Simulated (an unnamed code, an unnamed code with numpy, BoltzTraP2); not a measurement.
# Ba2TeS (invented, alpha-NaFeO2 type): electron mobility, acoustic against temperature, fitted and tested on a withheld row

System: Ba2TeS (invented, alpha-NaFeO2 type), 1 S, 1 Te and 2 Ba in the cell, space group R-3m. Cell as run: a = 8.076, b = 8.076, c = 8.076 Å, angles 33.3, 33.3, 33.3°, 4 atoms. From the study “What limits the mobility in Ba2TeS (invented, alpha-NaFeO2 type)”.

Method: DFT LDA, scalar-relativistic, plane waves, PAW (unnamed code). Settings shared by all rows: cutoff 420 eV. The relaxation-time mobilities include in-scattering, computed again from the inputs after a first pass without it. The continuum model cannot tell whether a carrier traps itself on a few atoms, as holes do in many halides and oxides. Two models stand side by side: the polaron model dresses the carrier and counts polar modes alone, while the relaxation-time model keeps the bare mass and adds acoustic and impurity scattering, so their mobilities need not agree. Hellwarth's formula also reads low where kT is well under the phonon energy, by about 3kT/2ħω. These are closed-form models on parabolic, isotropic bands, good for trends.

Models at n = N_ionised = 1e16 cm^-3; no intervalley or optical deformation scattering.

The table, with one value held back:

```
temperature (K)  electron mobility, acoustic (cm²/Vs)
            100                                 63100
            150                                 34400
            200                                 22300
            300                                 12200
            400                                  7900
            500                                  5650
            700                                     ?
```

Choose a law, fit it, and give the withheld electron mobility, acoustic (temperature = 700 K).

**Law.** Phonon-limited mobilities often follow a power of the temperature over a limited range, a straight line of ln μ against ln T. Only rows from 200 K up are used. In symbols, ln μ = c0 + c1 ln T, with electron mobility, acoustic in cm²/Vs.

**Fit.** Least squares on 4 rows: the means are 5.80205 for ln T and 9.25888 for ln μ; the sums about the means are Sxx = 0.469506 and Sxy = -0.703728. So c1 = Sxy/Sxx = -1.4989 and c0 = 9.25888 − c1 × 5.80205 = 17.955.

```
temperature (K)    ln T     ln μ  computed      fit  computed − fit
            200  5.2983  10.0123     22300  22323.1           -23.1
            300  5.7038   9.4092     12200  12156.0            44.0
            400  5.9915   8.9746      7900   7897.8             2.2
            500  6.2146   8.6394      5650   5653.0            -3.0
```

The exponent is c1 = -1.5, so μ goes as T^-1.5 over this range. This recovers the T^(−3/2) law that the deformation-potential formula has built in.

**Prediction.** At temperature = 700 K, ln T = 6.5511, the fit gives ln μ = 8.1356, so the law predicts 3413.7 cm²/Vs. The computed value is 3410 cm²/Vs, 3.7 below the prediction. The row lies beyond the fitted rows, so this is an extrapolation.

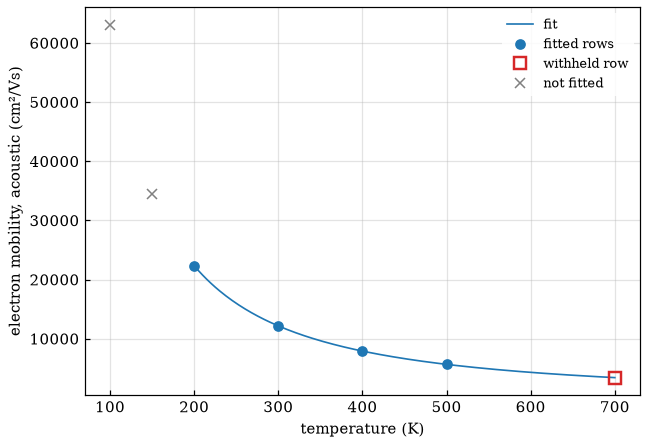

The rows, the fitted law and the withheld row.

Wall times in the study that this comes from, which may hold more runs than are used here (LDA, Ba2TeS, 4 atoms), all on 2 threads of Arm Neoverse V1, shared host:

| program | run | k-mesh | cutoff | dense mesh | runs | wall time |
| --- | --- | --- | --- | --- | --- | --- |
| unnamed code | SCF | 6×6×6 | 420 eV | – | 1 | 4.3 s |
| unnamed code | cell relaxation | 6×6×6 | 420 eV | – | 1 | 24 s |
| unnamed code | cell relaxation | 9×9×9 | 420 eV | – | 2 | 45 to 47 s each |
| unnamed code | SCF, dense-mesh levels and bands, from a saved state | 9×9×9 | 420 eV | 18×18×18 | 1 | 63 s |
| unnamed code | SCF and states at listed k-points, from a saved state | 9×9×9 | 420 eV | – | 3 | 13 to 26 s each |
| BoltzTraP2 | BoltzTraP2 interpolation and integration | – | – | 18×18×18 | 1 | 9.3 s |
| unnamed code | relaxation of atoms and states at listed k-points | 6×6×6 | 420 eV | – | 6 | 17 to 29 s each |
| unnamed code | DFPT phonons | 9×9×9 | 420 eV | – | 1 | 13 min |

[Launcher and loader lines and one remark on files are left out of these logs.]

[Logs are printed without paths, hosts, clocks, repeated set-up lines and the standing remarks that a program may print on its own settings, such as how far it seeks lower states.]

[Hosts, paths, dates, database ids (printed as entryN), source tags and the programs' standing remarks are cut or masked in the printed files.]
